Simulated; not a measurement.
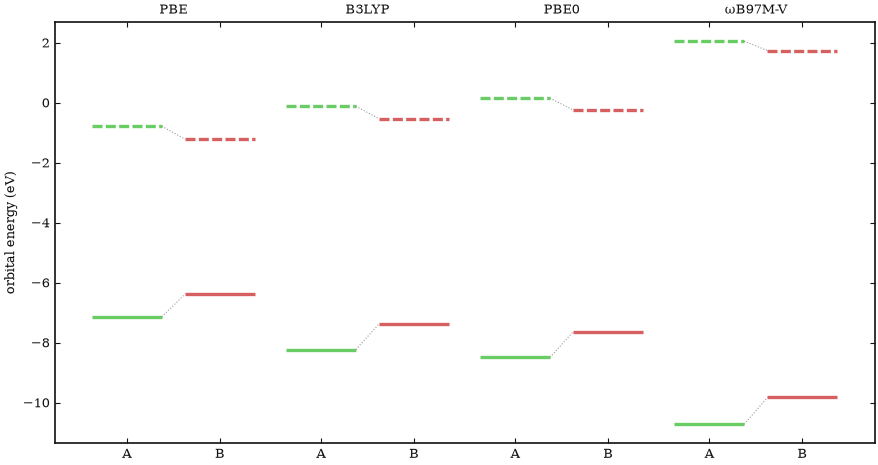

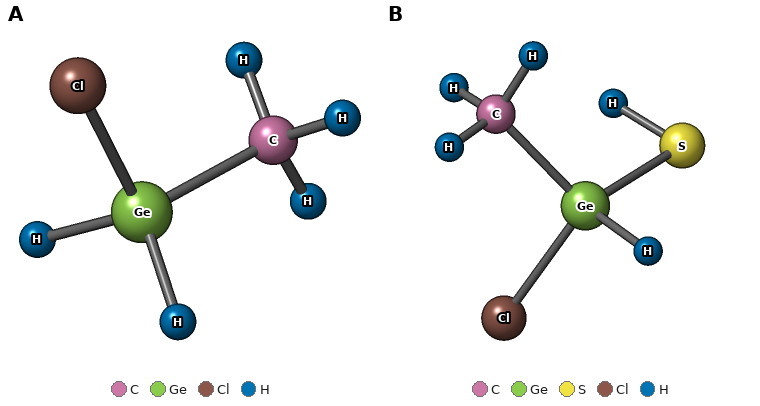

One change: A, CH₅ClGe (SMILES [CH3][GeH2][Cl]), becomes B, CH₅ClGeS (SMILES [CH3][Ge@H]([SH])[Cl]). H on Ge is replaced by SH. HOMO (solid) and LUMO (dashed) computed in def2-TZVPP at PBE0-D4/def2-TZVP geometries, both minima by their frequencies, gas phase. Empty levels above zero depend strongly on the basis.

### What does the change do to HOMO and LUMO?

PBE: the HOMO rises by 0.76 eV, the LUMO falls by 0.43 eV, and the separation goes from 6.36 to 5.16 eV. B3LYP: the HOMO rises by 0.86 eV, the LUMO falls by 0.42 eV, and the separation goes from 8.11 to 6.83 eV. PBE0: the HOMO rises by 0.86 eV, the LUMO falls by 0.40 eV, and the separation goes from 8.65 to 7.38 eV. ωB97M-V: the HOMO rises by 0.90 eV, the LUMO falls by 0.32 eV, and the separation goes from 12.78 to 11.56 eV.

### Do the functionals agree on the effect?

They agree on the direction for both levels; the HOMO shift lies between 0.76 and 0.90 eV and the LUMO shift between −0.43 and −0.32 eV, while the separations themselves differ by up to 6.4 eV between functionals.
